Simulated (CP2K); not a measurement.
**GFN2-xTB run of SiNH4O2 (SMILES N[Si](O)O)**

What is the vertical ionisation energy of SiNH4O2 at GFN2-xTB? 

Program for the calculation: CP2K 2026.2.

## (1) The system as given

SiNH4O2: 8 atoms, total charge 0, spin state doublet. As SMILES, `N[Si](O)O`. Geometry: relaxed at PBE0-D4/def2-TZVP. This is one conformer, not always the lowest.

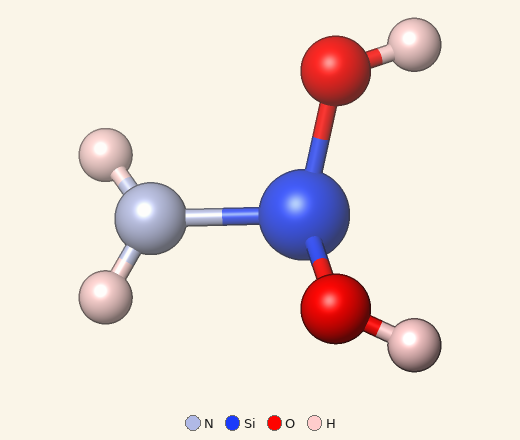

The structure, seen from a chosen angle (nitrogen light blue, silicon blue, oxygen red, hydrogen pink).

## (2) A single-point energy at GFN2-xTB

File mol.inp:

```
&GLOBAL
  PROJECT_NAME mol
  RUN_TYPE ENERGY
  PRINT_LEVEL MEDIUM
&END GLOBAL

&FORCE_EVAL
  METHOD Quickstep
  &DFT
    CHARGE 0
    MULTIPLICITY 2
    UNRESTRICTED_KOHN_SHAM T
    &QS
      METHOD XTB
      EPS_DEFAULT 1.0E-10
      &XTB
        GFN_TYPE TBLITE
        &TBLITE
          METHOD GFN2
        &END TBLITE
        CHECK_ATOMIC_CHARGES F
      &END XTB
    &END QS
    &POISSON
      PERIODIC NONE
      POISSON_SOLVER ANALYTIC
    &END POISSON
    &SCF
      SCF_GUESS ATOMIC
      EPS_SCF 1.0E-07
      MAX_SCF 150
      ADDED_MOS 2
      &DIAGONALIZATION
        ALGORITHM STANDARD
      &END DIAGONALIZATION
      &MIXING
        METHOD DIRECT_P_MIXING
        ALPHA 0.4
      &END MIXING
      &SMEAR ON
        METHOD FERMI_DIRAC
        ELECTRONIC_TEMPERATURE [K] 300
        FIXED_MAGNETIC_MOMENT 1.0
      &END SMEAR
    &END SCF
    &PRINT
      &MOMENTS
        PERIODIC F
        REFERENCE COM
        MAX_MOMENT 1
      &END MOMENTS
      &MO ON
        ENERGIES T
        OCCUPATION_NUMBERS T
        NDIGITS 6
        &EACH
          QS_SCF 0
        &END EACH
        ADD_LAST NUMERIC
      &END MO
      &HIRSHFELD OFF
      &END HIRSHFELD
    &END PRINT
  &END DFT
  &SUBSYS
    &CELL
      ABC [angstrom] 19.7 20.3 16.7
      PERIODIC NONE
    &END CELL
    &COORD
      UNIT bohr
      N     -0.9410836     2.3942830     0.2443416
      Si     0.1814137    -0.4603373    -0.7105370
      O      3.1021744    -0.5448080     0.3828585
      O     -1.8075230    -2.5222175     0.5251549
      H      0.1345485     3.9570865     0.1230212
      H     -2.8035977     2.7729841     0.2088147
      H      4.2535845    -1.6024878    -0.5308241
      H     -1.9452841    -4.1025954    -0.3480876
    &END COORD
    &TOPOLOGY
      &CENTER_COORDINATES
      &END CENTER_COORDINATES
    &END TOPOLOGY
  &END SUBSYS
&END FORCE_EVAL
```

Command:

```sh
$ OMP_NUM_THREADS=1 cp2k.psmp -i mol.inp > mol.out 2>&1
```

The log of the run (excerpt; [...] marks lines left out):

```text
CP2K| version string:                                       CP2K version 2026.2
[...]
 GLOBAL| Method name                                                        CP2K
[...]
 GLOBAL| Run type                                                         ENERGY
[...]
                             - Atoms:                                          8
[...]
                             - Spherical basis functions:                     25
[...]
 Number of electrons:                                                         13
[...]
  *** SCF run converged in    18 steps ***
[...]
  Fermi energy:                                                -0.21910110562222
[...]
 TB_DIPOLE| Moment [Debye]          0.17080685      -0.61529363      -2.73092858
 TB_DIPOLE| Derivative [a.u.]       0.00000000       0.00000000       0.00000000
[...]
 ENERGY| Total FORCE_EVAL ( QS ) energy [hartree]            -14.853352610685945
[...]
```

Run time: 2.6 s. Hardware: 1 thread of AMD EPYC, shared host; peak memory 0.21 GiB.

## (3) The singlet cation, same level

File gas.inp:

```
&GLOBAL
    PROJECT gas
    RUN_TYPE ENERGY
    PRINT_LEVEL MEDIUM
&END GLOBAL

&FORCE_EVAL
    METHOD QS
    &DFT
        CHARGE 1
        &QS
            METHOD XTB
            EPS_DEFAULT 1.0E-10
            &XTB
                GFN_TYPE TBLITE
                &TBLITE
                    METHOD GFN2
                &END TBLITE
                CHECK_ATOMIC_CHARGES F
            &END XTB
        &END QS
        &POISSON
            PERIODIC NONE
            POISSON_SOLVER ANALYTIC
        &END POISSON
        &SCF
            SCF_GUESS ATOMIC
            EPS_SCF 1.0E-07
            MAX_SCF 150
            ADDED_MOS 2
            &DIAGONALIZATION
                ALGORITHM STANDARD
            &END DIAGONALIZATION
            &MIXING
                METHOD DIRECT_P_MIXING
                ALPHA 0.4
            &END MIXING
            &SMEAR ON
                METHOD FERMI_DIRAC
                ELECTRONIC_TEMPERATURE [K] 300
            &END SMEAR
        &END SCF
        &PRINT
            &MOMENTS
                PERIODIC F
                REFERENCE COM
                MAX_MOMENT 1
            &END MOMENTS
            &MO ON
                ENERGIES T
                OCCUPATION_NUMBERS T
                NDIGITS 6
                &EACH
                    QS_SCF 0
                &END EACH
                ADD_LAST NUMERIC
            &END MO
            &HIRSHFELD OFF
            &END HIRSHFELD
        &END PRINT
    &END DFT
    &SUBSYS
        &CELL
            ABC 19.7 20.3 16.7
            PERIODIC NONE
        &END CELL
        &COORD
            UNIT bohr
            N     -0.9410836     2.3942830     0.2443416
            Si     0.1814137    -0.4603373    -0.7105370
            O      3.1021744    -0.5448080     0.3828585
            O     -1.8075230    -2.5222175     0.5251549
            H      0.1345485     3.9570865     0.1230212
            H     -2.8035977     2.7729841     0.2088147
            H      4.2535845    -1.6024878    -0.5308241
            H     -1.9452841    -4.1025954    -0.3480876
        &END COORD
        &TOPOLOGY
            &CENTER_COORDINATES
            &END CENTER_COORDINATES
        &END TOPOLOGY
    &END SUBSYS
&END FORCE_EVAL
```

Command:

```sh
$ OMP_NUM_THREADS=1 cp2k.psmp -i gas.inp > gas.out 2>&1
```

The log of the run (excerpt; [...] marks lines left out):

```text
CP2K| version string:                                       CP2K version 2026.2
[...]
 GLOBAL| Method name                                                        CP2K
[...]
 GLOBAL| Run type                                                         ENERGY
[...]
                             - Atoms:                                          8
[...]
                             - Spherical basis functions:                     25
[...]
 Number of electrons:                                                         24
[...]
  *** SCF run converged in    24 steps ***
[...]
  Fermi energy:                                                -0.55055954123261
[...]
 TB_DIPOLE| Moment [Debye]         -0.09646988       0.05357604      -2.67091827
 TB_DIPOLE| Derivative [a.u.]       0.00000000       0.00000000       0.00000000
[...]
 ENERGY| Total FORCE_EVAL ( QS ) energy [hartree]            -14.456711693069446
[...]
```

Run time: 2.1 s. Hardware: 1 thread of AMD EPYC, shared host; peak memory 0.2 GiB.

## (4) Outcome

Level: GFN2-xTB.

| quantity | value |
| --- | --- |
| doublet SiNH4O2: total energy | -14.85335 Eh |
| doublet SiNH4O2: dipole moment (from atomic charges alone) | 2.80 D |
| doublet SiNH4O2: HOMO energy (highest over α and β) | -7.52 eV |
| doublet SiNH4O2: LUMO energy (lowest over α and β) | -7.04 eV |
| doublet SiNH4O2: dispersion energy | -9.58 kJ/mol |
| singlet cation: total energy | -14.45671 Eh |
| singlet cation: HOMO energy | -17.19 eV |
| singlet cation: LUMO energy | -14.09 eV |
| singlet cation: HOMO–LUMO gap | 3.10 eV |
| singlet cation: dispersion energy | -8.16 kJ/mol |
| vertical ionisation energy (to the singlet cation) | 10.793 eV |

Removing an electron at fixed nuclei costs 10.79 eV (1041 kJ/mol). Only the singlet of the ionised species was computed; a triplet could lie lower. No empirical shift is applied, and without it xTB methods put this difference several eV too high. The dipole (doublet SiNH4O2) comes from point charges on the atoms alone, without atomic dipoles, so it is partial.
